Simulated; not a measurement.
## Electronic structure of C3H5BO (SMILES OCC1=CB1) in real space

The calculation's input:

```
crystal:
  periodic: [false, false, false]
  atoms:
    - {symbol: O, position_ang: [0.783264, -0.491944, 1.887505]}
    - {symbol: C, position_ang: [0.597274, -0.882877, 0.549449]}
    - {symbol: C, position_ang: [-0.072350, 0.126992, -0.286368]}
    - {symbol: C, position_ang: [-0.403970, 0.389549, -1.567651]}
    - {symbol: B, position_ang: [-0.819167, 1.367249, -0.566080]}
    - {symbol: H, position_ang: [0.025530, 0.041175, 2.143351]}
    - {symbol: H, position_ang: [1.586686, -1.107448, 0.138815]}
    - {symbol: H, position_ang: [0.011451, -1.813459, 0.482093]}
    - {symbol: H, position_ang: [-0.282289, -0.052916, -2.547038]}
    - {symbol: H, position_ang: [-1.343229, 2.372478, -0.231079]}
basis:
  gaussian: {orbitals: def2-TZVPP}
hamiltonian: {xc: pbe0, dispersion: d4}
output: {orbitals: {seedname: orbitals}}
```

Command:

```sh
dft run in.yaml --threads 2 --pin off --events-out ev --progress --plain --max-ram 4352MiB
```

Geometry: PBE0-D4/def2-TZVP.

Level of theory: RKS PBE0-D4/def2-TZVPP.

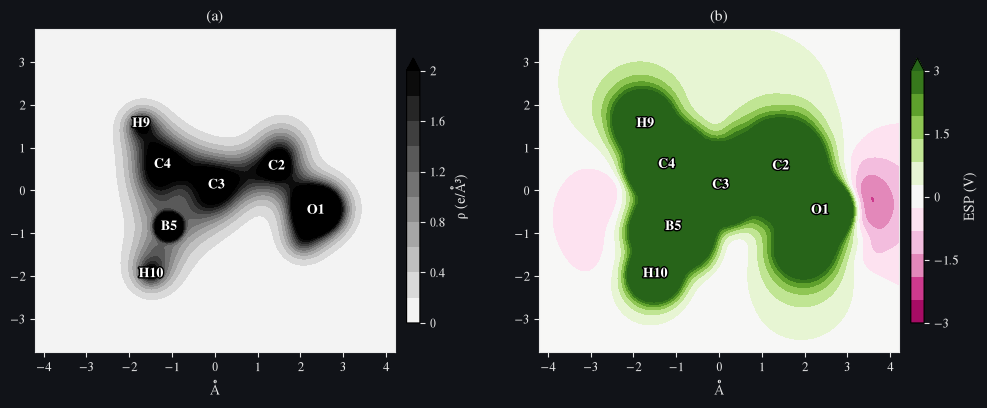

Figure 1. (a) electron density; (b) molecular electrostatic potential on the plane of atoms C3, C4 and H9.

Question: What do the fields say about this system?

Answer: The section cuts through O, C, B and H sites. C–C (1.35 Å): ρ is about 2.2 e/Å³ halfway. C–O (1.41 Å): ρ is about 2.1 e/Å³ halfway, with its minimum of 1.8 e/Å³ about 0.5 Å from C. C–B (1.46 Å): ρ is about 1.5 e/Å³ halfway. C–C (1.47 Å): ρ at the midpoint is about 1.9 e/Å³. C–H (1.08 Å): the density is about 2 e/Å³ at the midpoint. In this plane, outside the dense part of the molecule, the potential is most negative (−1.9 V) near O1.

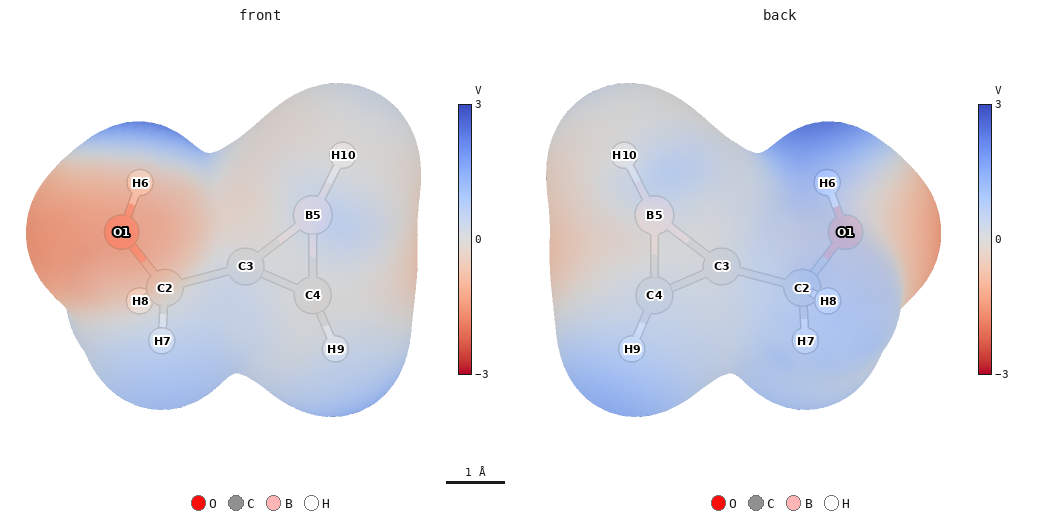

Figure 2. The molecular electrostatic potential painted on the density surface at 0.002 e/bohr³, seen from the front and from behind; red is negative and blue positive.

Question: Describe the electrostatic potential map.

Answer: The most negative region (about −1.5 V) lies over O1, the most positive (about +2.1 V) over H6. O1 is a likely acceptor of a hydrogen bond.

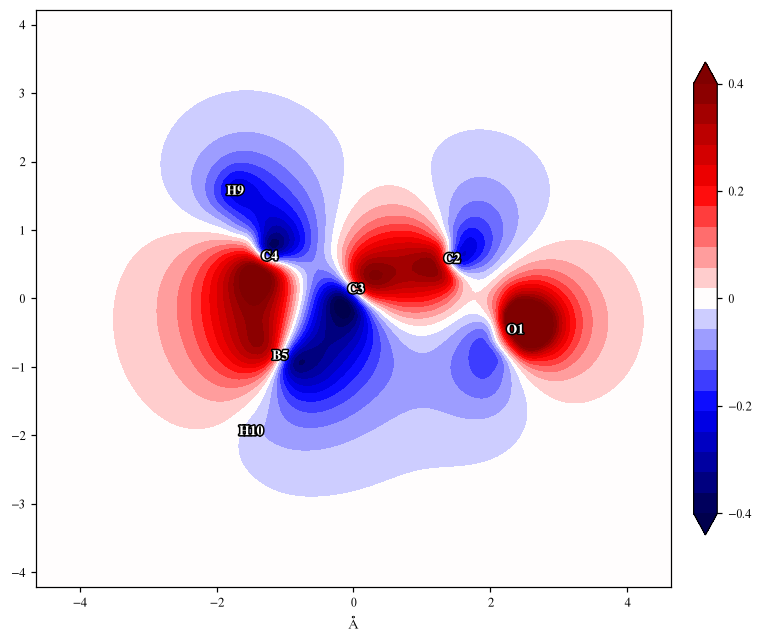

Figure 3. One frontier orbital on the plane of atoms C4, B5 and H10 (values in Å⁻³ᐟ²; the overall sign is arbitrary).

Question: Which orbital is it: HOMO or LUMO?

Answer: The HOMO, at −7.92 eV. Its weight (Hirshfeld) is mainly on O1 (about 30 %), B5 (about 15 %), C4 (about 15 %), C3 (about 10 %), C2 (about 10 %) and H8 (about 5 %).

The PBE0-D4/def2-TZVPP single point behind this (10 atoms in its input) took 3.1 s of wall time on 2 threads of Intel Xeon Platinum 8375C. The host was shared with other jobs. The program was a development build.
